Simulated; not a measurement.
**CeC: single-point calculation**

- system: CeC (F-43m, 2 atoms in the cell)
- method: DFT PBEsol, scalar-relativistic, plane waves, PAW, no spin polarisation

The structure was built on a prototype by a generator; it need not be a known phase. It belongs to a series of runs on one base structure; here: volume 19.929 Å³/atom. Figures and captions count atoms from 1; the log counts them from 0 in places.

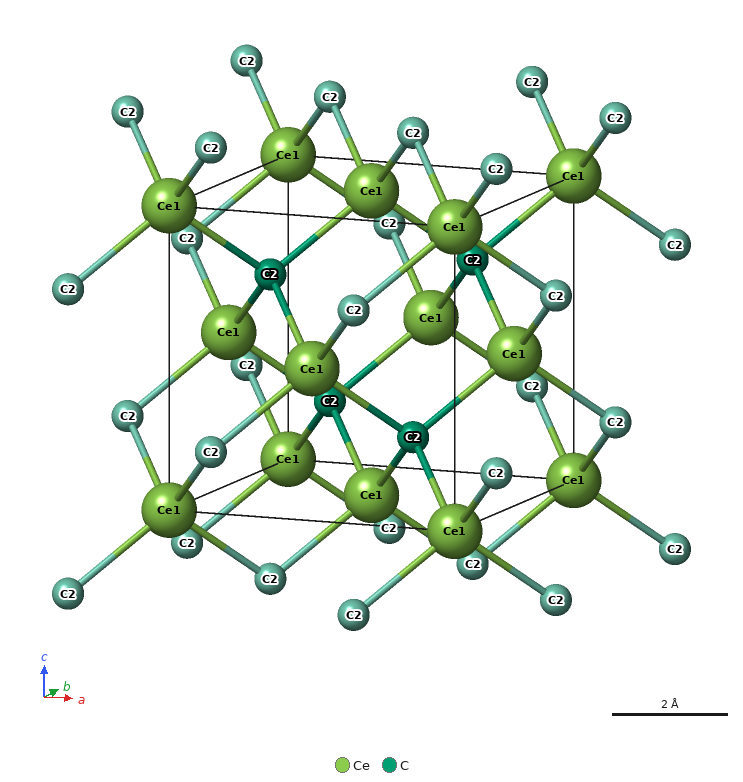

*The structure (ball-and-stick view of the cell 4 times as large as that of the calculation, set on its symmetry axes, seen slightly off an axis; neighbours outside the cell are drawn fainter; atoms are numbered from 1 in the order of the input). An atom can appear more than once, as a periodic image.*

Input file
```yaml
crystal:
  lattice:
    - [0.0, 2.7112060769, 2.7112060769]
    - [2.7112060769, 0.0, 2.7112060769]
    - [2.7112060769, 2.7112060769, 0.0]
  atoms:
    - { symbol: Ce, position: [0.0, 0.0, 0.0] }
    - { symbol: C, position: [0.25, 0.25, 0.25] }
basis:
  ecutwfc: 420
  ecutrho_ratio: 4
kpoints:
  mp_grid: { grid: [12, 12, 12] }
hamiltonian:
  xc: pbesol
scf:
  occupations: { method: gaussian, width: 0.05 }
output:
  forces: true
  stress: true
  eigenvalues: true
```

Command:
```bash
dft run input.yaml --threads 4 --pin off --max-ram 8192MiB --backend cpu --events-out ev --progress --plain --runs-dir out
```

The program's output
```
band count auto-derived: 18 (N_el = 16.0; filled up to band 8; 12 by the electrons, moments and atoms)
Engine: dft, aarch64-unknown-linux-gnu
Pseudopotentials: kind: paw
Pseudopotential: Ce, paw, valence charge 12, recommended cutoff 420 eV (normal), Ce.paw
Pseudopotential: C, paw, valence charge 4, recommended cutoff 420 eV (normal), C.paw
Functional definition: PBEsol
  exchange = pbesol_x
  correlation = pbesol_c
Crystal: 2 atoms, lattice volume = 39.858 Å³
Basis set: ecut = 420 eV, 749 PW (Γ), exchange–correlation on 54×54×54 points (8 copies of the dense FFT grid, shifted against one another)
Bands: 18, of which v1, the nominal top of the filled ones, is band 8 counted from 1 (7 counted from 0)
Symmetry: 24 space group operations
Space group: F-43m (ITA 216), of the structure as read, at distance tolerance 3.4e-5 Å
k-points: 72 of 1728 (time reversal used)
Non-local potential: Ce, projectors of the file, l = 0: 3, l = 1: 2, l = 2: 2, l = 3: 3
Non-local potential: C, projectors of the file, l = 0: 2, l = 1: 2, l = 2: 1
PAW form: soft (Blöchl's): semilocal exchange-correlation on the pseudo side does not see the compensation charge
PAW frozen core: Ce, regenerated for the run's functional, and the local potential with it (the file was generated under x = pbe(κ = 0.804, μ = 0.2195149727645171), c = pbe(β = 0.06672455060314922))
PAW frozen core: C, regenerated for the run's functional, and the local potential with it (the file was generated under x = pbe(κ = 0.804, μ = 0.2195149727645171), c = pbe(β = 0.06672455060314922))
PAW one-centre angular grid: Ce, 590 points (default); XC on 64 Gauss nodes
PAW one-centre angular grid: C, 110 points (default); XC on 64 Gauss nodes
Initial density: superposition of atomic densities (neutral atoms: chi_scale 0, normalization atom), corrected by the library's trained network
Initial wavefunctions: pseudopotential atomic-orbital guess
Functional: x = pbesol(κ = 0.804, μ = 0.12345679012345678), c = pbesol(β = 0.046)
SCF iter   1: F=—  HF=-6731.131969 eV  |F-HF|=—  |Δ(HF+E_count)|=         —  Δρ=8.25e-3  dr2=2.55e-2  ethr=1.77e-3  ⟨swp⟩=6.0  Hψ=7377  notcnv=0
preconditioner: auto → none  [insulator: Δε(μ)=0.101 eV  Ē_g=10.825 eV  σ=0.050 eV  W_gap=0.64  n_scr=14 (ndim 8)  ℏωp=22.0 eV  f_vac=0.004  D(μ)=0.06/eV (n_scr^D=0)  ε∞_Penn≈5.1]
SCF iter   2: F=—  HF=-6731.130013 eV  |F-HF|=—  |Δ(HF+E_count)|=   1.96e-3  Δρ=3.31e-3  dr2=3.38e-3  ethr=1.59e-4  ⟨swp⟩=2.0  Hψ=2424  notcnv=0  defer=86
SCF iter   3: F=—  HF=-6731.130500 eV  |F-HF|=—  |Δ(HF+E_count)|=   4.87e-4  Δρ=6.82e-4  dr2=1.52e-4  ethr=2.11e-5  ⟨swp⟩=2.3  Hψ=2044  notcnv=0  defer=86
SCF iter   4: F=—  HF=-6731.130542 eV  |F-HF|=—  |Δ(HF+E_count)|=   4.20e-5  Δρ=1.50e-4  dr2=9.05e-6  ethr=9.53e-7  ⟨swp⟩=1.9  Hψ=1316  notcnv=0  defer=86
SCF iter   5: F=—  HF=-6731.130542 eV  |F-HF|=—  |Δ(HF+E_count)|=   2.77e-8  Δρ=1.70e-5  dr2=1.05e-7  ethr=5.65e-8  ⟨swp⟩=2.2  Hψ=1638  notcnv=0  defer=86
SCF iter   6: F=-6731.130542 eV  HF=-6731.130542 eV  |F-HF|=1.92e-10  |Δ(HF+E_count)|=   5.25e-9  Δρ=2.23e-6  dr2=9.45e-10  ethr=6.25e-10  ⟨swp⟩=9.2  Hψ=6086  notcnv=0
SCF 1 converged in 6 iterations: F = -6731.130542 eV  dr2 = 9.45e-10
  greatest PAW one-centre occupation: 0.984 electrons in one spin orbital (limit 2), on the Ce atom at site 0 (counted from 0), in its partial waves of l = 0
SCF converged after 6 iterations
Free energy (F): -6731.130542 eV
Harris-Foulkes:  -6731.130542 eV  (|F-HF|=1.92e-10)
Internal energy: -6731.130503 eV  (E = F + TS)
E sigma→0 (E₀):  -6731.130523 eV
Entropy (-TS):   -0.000039 eV (-0.020 meV/atom)
Fermi energy:    11.196299 eV
--- Per-component energies (eV) ---
  E_band       = -12.415844
  E_kinetic    = 466.747968
  E_local      = -514.599552  (includes V_loc(G=0)·N_el)
  E_nonlocal   = -24.435301
  E_hartree    = 169.659248
  E_xc         = -273.205019
  E_vxc        = -311.249289  (∫ρ·V_xc dr)
  E_paw        = -5479.287044  (= ΣΔE_a)
  E_vpaw       = 31.801333  (= ΣTr[D̂ρ^β])
  E_aug_tail   = 0.000006  (compensation charges beyond the density's cutoff)
  E_ewald      = -1076.258205
  E_core_change = 0.247396  (= ΣΔE_core)
  E_smearing   = -0.000039  (= −TS)
  E_closure    = -0.000000  (closes the sum)
  Σ components = -6731.130542   (vs F -6731.130542, Δ=0.00e0)
--- Forces (eV/Å), atoms counted from 1 ---
  atom   1  Ce    -0.00000000     0.00000000     0.00000000
  atom   2  C     -0.00000000     0.00000000    -0.00000000
  max |Σ_I F_I| component: 4.81e-16 eV/Å
--- Stress (GPa, compression-positive) ---
       -0.004621      -0.000000      -0.000000
        0.000000      -0.004621       0.000000
       -0.000000       0.000000      -0.004621
  P = ⅓ Tr σ = -0.0046 GPa (-0.046 kbar)
--- Band table (eV; the first three rows and the last of 72) ---
  k-point 0: bands = ["-22.6725", "-5.0030", "-5.0030", "-5.0030", "2.4408", "9.0396", "9.0396", "9.0396", "11.2163", "12.0386", "12.0386", "12.0386", "12.2304", "12.2304", "12.2304", "15.1467", "15.3848", "15.3848"]
  k-point 1: bands = ["-22.6633", "-5.1167", "-5.0156", "-5.0156", "2.5606", "8.9914", "9.0939", "9.0939", "11.3140", "12.0330", "12.0330", "12.0334", "12.2311", "12.2481", "12.2481", "15.2810", "15.2810", "15.3426"]
  k-point 2: bands = ["-22.6379", "-5.4088", "-5.0497", "-5.0497", "2.8474", "8.9844", "9.2359", "9.2359", "11.4921", "12.0218", "12.0218", "12.0235", "12.2330", "12.2826", "12.2826", "15.1098", "15.1098", "15.8535"]
  k-point 71: bands = ["-22.4845", "-6.1835", "-5.7455", "-5.4957", "4.1253", "9.5296", "9.8201", "10.8185", "11.9242", "11.9492", "12.0110", "12.0255", "12.2003", "12.4466", "13.0071", "13.7651", "15.1128", "17.2922"]
```

Summary

- outcome: converged
- space group (tolerance 0.01 Å): F-43m (216)
- electrons treated: 16
- free energy: −6731.1305 eV
- Fermi energy: 11.196 eV
- gap on the k-point mesh: 0.08 eV
- pressure: 0.00 GPa
- largest force (length of the vector): under 0.001 eV/Å
- hardware: 4 threads of Arm Neoverse V1, 24 GiB of memory available, shared host
- wall time: 1.5 s (CPU time 5.1 s)
- peak memory: 0.38 GiB

The f shell of Ce is treated without spin polarisation, U or localised f states, so volume, moduli and energies can differ much from those of the real material.
